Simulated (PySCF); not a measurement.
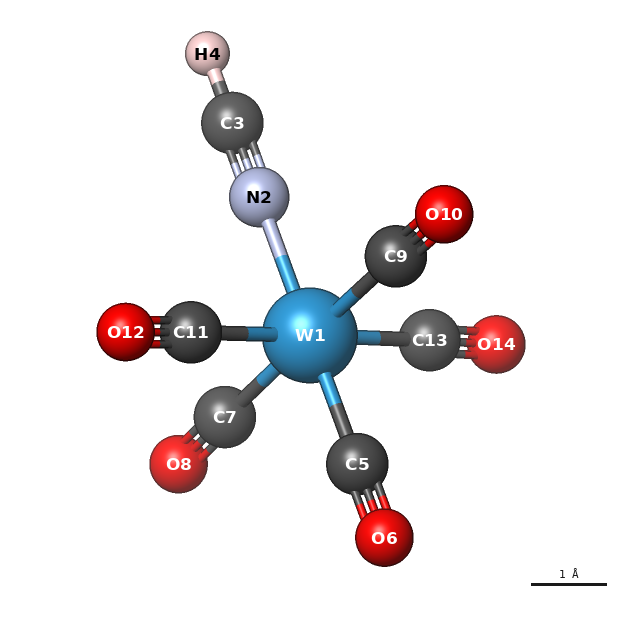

Numbered structure. The species is neutral and a spin singlet. Computed geometry: PBE0-D3(BJ)/def2-SVP optimisation. No frequency run is at hand to confirm it as a minimum.

Estimate the angles N2–W1–C5, N2–W1–C7, C5–W1–C7, C7–W1–C9, W1–N2–C3, N2–C3–H4, W1–C5–O6, W1–C7–O8, W1–C9–O10.

| angle | degrees |
| --- | --- |
| N2–W1–C5 | 179.9 |
| N2–W1–C7 | 90.6 |
| C5–W1–C7 | 89.5 |
| C7–W1–C9 | 178.9 |
| W1–N2–C3 | 179.7 |
| N2–C3–H4 | 179.8 |
| W1–C5–O6 | 180.0 |
| W1–C7–O8 | 178.5 |
| W1–C9–O10 | 178.6 |

Timing: the PBE0-D3(BJ)/def2-SVP geometry optimisation behind this (14 atoms in its input) took 2.3 min on one thread of AMD EPYC 9R45, with a peak memory of 1.2 GiB. The host was shared with other jobs, which can slow a run.
